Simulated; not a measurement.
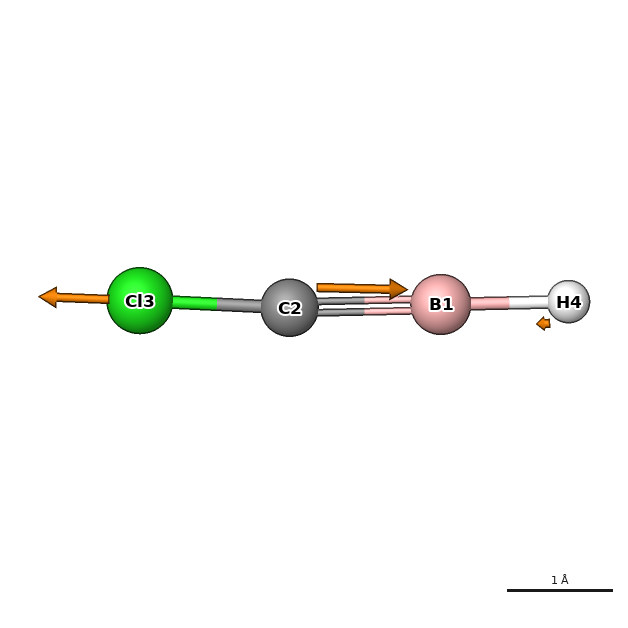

Arrows show the forces on the atoms, 0.1 Å of arrow for 1 eV/Å; forces under a tenth of the largest aren't drawn. The species has charge +1 and is a spin singlet. Level of theory: PBE0-D4/def2-TZVPP.

On which atom is the force largest, and how large is it?

On C2: 8.86 eV/Å.

Along which bond is the force strongest?

C2–Cl3, now 1.440 Å: the forces push its atoms apart, so a first step downhill lengthens it.

List the force components in the frame of the picture (x right, y up, z towards the viewer), in eV/Å.

```csv
atom,Fx,Fy,Fz
B1,−0.58,0.00,−0.17
C2,8.86,−0.21,0.04
Cl3,−6.91,0.27,0.04
H4,−1.37,−0.07,0.09
```

The PBE0-D4/def2-TZVPP run behind this (4 atoms in its input) needed 3.6 s of wall time on 4 threads (processor not recorded). The program was a development build.
